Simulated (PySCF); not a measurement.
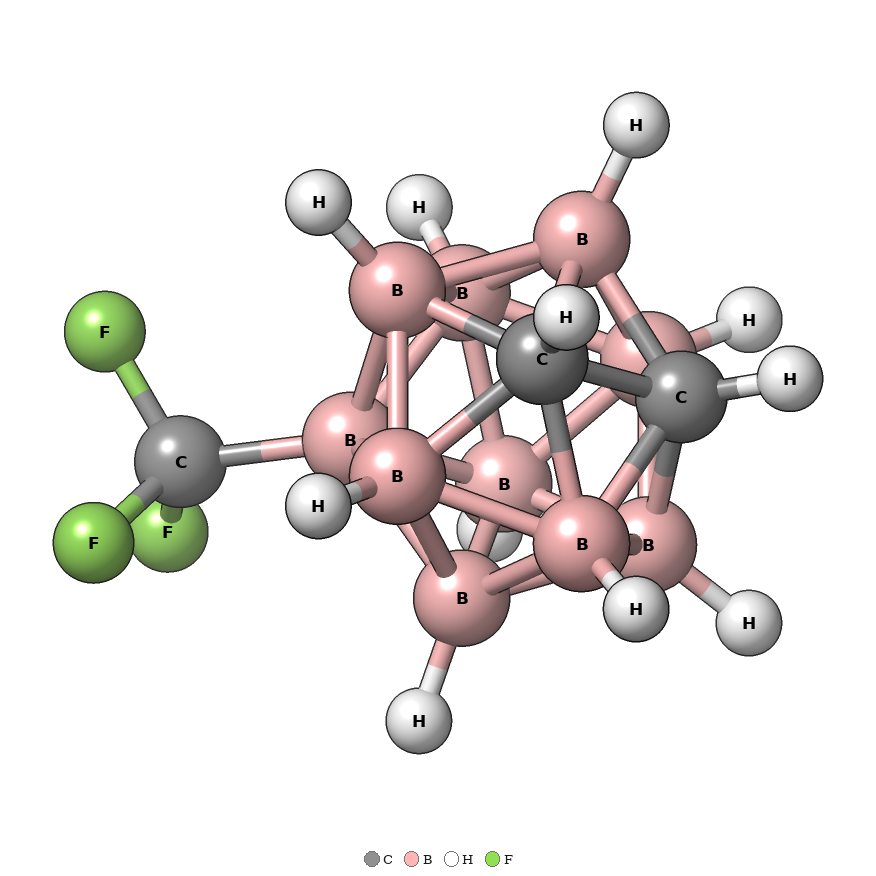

Computed geometry: GFN2-xTB optimisation. No frequency run is at hand to confirm it as a minimum. Properties computed with PBE0/6-31G*, gas phase (PySCF 2.14.0). Excitations: vertical, linear response.

What does the calculation give?

The species is C3H11B10F3.
- dipole moment: 6.74 D
- HOMO energy (Kohn–Sham orbital): −9.13 eV
- LUMO energy (Kohn–Sham orbital): −0.54 eV
- HOMO–LUMO gap: 8.59 eV
- mean static polarisability: 125.5 bohr³
- lowest vertical singlet excitation: 7.28 eV
- its oscillator strength: 0.000

The run warned: triplet_vertical: open-shell SCF did not converge.

The geometry is semi-empirical. Around B such bond lengths and angles can be off by a tenth of an ångström or more and by several degrees, and values that hang on the shape move with them.

Cost: the TDDFT PBE0/6-31G* run behind this (27 atoms in its input) took 5.1 min of wall time on one thread of Arm Neoverse N1, with a peak memory of 0.55 GiB. The host was shared with other jobs, which can slow a run.
